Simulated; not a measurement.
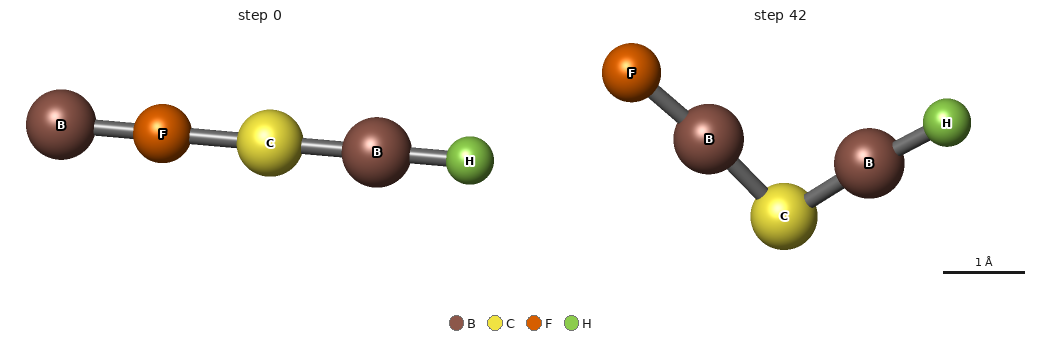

The structure of CHB₂F before (left) and after (right) a relaxation, at one scale.

Style: ball-and-stick. Shown at a tilt.

It is one of the separated reactants of a reaction.

The calculation used RKS PBE-D4/def2-SVP. (force threshold 0.03 eV/Å; at most 250 steps)

**Describe what moved and what it gained.**

Over 40 accepted moves (42 points after the start) the energy falls by 8.584 eV. Largest force component: 3.9 eV/Å at the start, 0.026 eV/Å at the end. The line search rejected the trial steps at points 19, 40 of the run. The forces were under the threshold at step 5, but the run went on from there. The atom that moves furthest after the best rigid fit is a B atom (1.61 Å). Largest moves by element: B 1.61 Å, C 1.07 Å, F 1.04 Å, H 0.73 Å. Among the contacts that change: B–B 3.983 → 2.033 Å, C–F 1.358 → 2.690 Å, B–C 2.637 → 1.394 Å, B–C 1.347 → 1.384 Å. New bonds form, among them: B–C (2.64 → 1.39 Å). Bonds break, among them: C–F (1.36 → 2.69 Å). Among the angles between lasting bonds that change: C–B–H 180.0° → 176.0°. The run took 33 s on 2 threads of Arm Neoverse V1, on a shared host.
